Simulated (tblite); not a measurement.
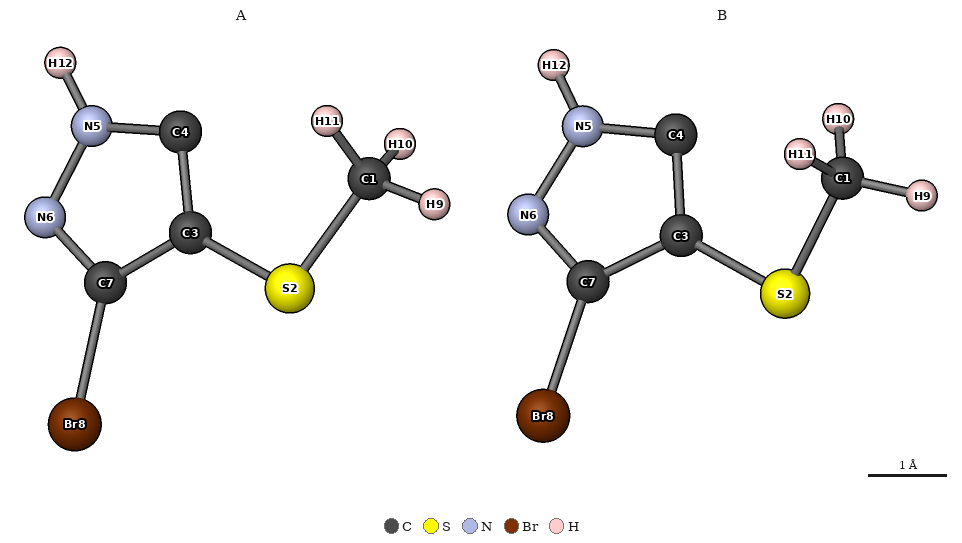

Two geometries of C$_{4}$H$_{4}$BrN$_{2}$S (multiplicity 2), drawn at one scale. One is the start of a relaxation, the other its converged end. The picture is a ball-and-stick view, seen at a tilt.

Theory: tblite 0.8.0, GFN2-xTB geometry optimisation, gas phase. 

### Which of the two is the end point?

Structure B is the relaxed one. The largest move after the best rigid fit is that of H10, 0.67 Å. By element the largest moves are H 0.67 Å, Br 0.35 Å, S 0.33 Å, C 0.30 Å, N 0.14 Å. Near-neighbour distances that change, for instance: C3–C4 1.363 → 1.402 Å, C4–N5 1.368 → 1.332 Å, S2–C3 1.762 → 1.730 Å, C7–Br8 1.888 → 1.869 Å. Bond angles that change, for instance: C1–S2–C3 102.1° → 97.5°, S2–C1–H10 111.3° → 107.2°, H9–C1–H10 107.8° → 111.5°. Among other motions, torsion angles change about S2–C3 by about 25°. The energy falls by 13.3 kJ/mol in 85 geometry steps. Cost: 0.57 s on 1 thread of Arm Neoverse V2, with other jobs on the host.
